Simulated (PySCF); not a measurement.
**Single-point calculation, with input and output: CuF**

- system: CuF
- method: RKS PBE-D4/def2-SVP (PySCF 2.14.0)

The geometry comes from this level: PBE-D4/def2-SVP.

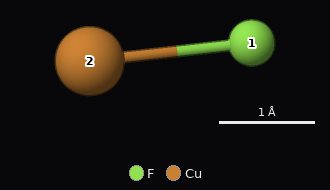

**Figure 1.** The structure (ball-and-stick view, seen at a tilt; atoms are numbered from 1 in the order of the input). Sticks mark near contacts. Bond lengths as drawn: Cu–F 1.74 Å.

The input
```python
import json, numpy as np
from pyscf import gto, scf, dft, mp, cc, lib
mol = gto.M(atom="""
F      0.000000    -0.000000    -0.015212
Cu    -0.000000     0.000000     1.727681
""", basis='def2-SVP', charge=0, spin=0, verbose=3, max_memory=4000)
def mean_field(mol):
    mf = dft.RKS(mol, xc='pbe')
    mf.grids.level = 4
    mf.disp = "d4"
    mf.conv_tol = 1e-10; mf.chkfile = None; mf.max_cycle = 100
    return mf
last = {}
def solved(mol):
    mf = mean_field(mol); mf.kernel(last.get('dm'))
    if not mf.converged: mf = mf.newton().run(mf.mo_coeff, mf.mo_occ).undo_soscf()
    assert mf.converged
    last['dm'] = mf.make_rdm1()
    return mf
out = {}
def energy(mol, gradient=False):
    mf = out['mf'] = solved(mol)
    e = mf.e_tot
    out.update(e=e, ref=mf.e_tot)
    if not gradient: return e
    return e, mf.nuc_grad_method().kernel()
print('Total energy: %.8f Eh' % energy(mol))
mf = out.pop('mf')
out['dipole'] = mf.dip_moment(unit='Debye').tolist()
h = mf.Hessian().kernel()
for i in range(mol.natm): h[i, i] -= h[i].sum(0)   # sum_rule: a rigid shift costs nothing (the analytic Hessian lacks the grid's response)
d = np.random.default_rng(1).normal(size=(mol.natm, 3)); d *= 0.01 / np.linalg.norm(d); x = mol.atom_coords()   # check against two gradients
dg = (energy(mol.set_geom_(x + d, 'bohr', inplace=False).set(verbose=0), True)[1] - energy(mol.set_geom_(x - d, 'bohr', inplace=False).set(verbose=0), True)[1]) / 2; dg -= dg.mean(0)
off = np.linalg.norm(np.einsum('ijab,jb->ia', h, d) - dg) / np.linalg.norm(dg); print('Hessian against finite differences: %.4f' % off); assert off < 0.04
energy(mol.set(verbose=0)); out.pop('mf')
from pyscf.hessian import thermo
w = thermo.harmonic_analysis(mol, h, imaginary_freq=False)['freq_wavenumber']
print('Vibrations: ' + ' '.join('%.2f' % v for v in w) + ' cm-1, zero-point energy %.6f eV' % (w[w > 0].sum() / 2 / 8065.544))
out['hessian'] = h.transpose(0, 2, 1, 3).reshape(3 * mol.natm, -1).tolist()
out['x'] = mol.atom_coords(unit='angstrom').tolist()
json.dump(out, open('result.json', 'w'))
```

Machine: 2 threads of AMD EPYC (Zen 3), 189 GiB of memory available, shared host.

Command:
```bash
OMP_NUM_THREADS=2 python input.py
```

The program's output
```
converged SCF energy = -1739.6815278062
Total energy: -1739.68152781 Eh
Dipole moment(X, Y, Z, Debye):  0.00000, -0.00000,  4.37399
WARN: DFTD4 does not support analytical Hessian, using finite difference.
Hessian against finite differences: 0.0011
Vibrations: 625.71 cm-1, zero-point energy 0.038789 eV
```

Key numbers

| quantity | value |
| --- | --- |
| outcome | converged |
| total energy | −47339.1460 eV |
| wall time | 41 s (CPU time 60 s) |
| peak memory | 0.59 GiB |
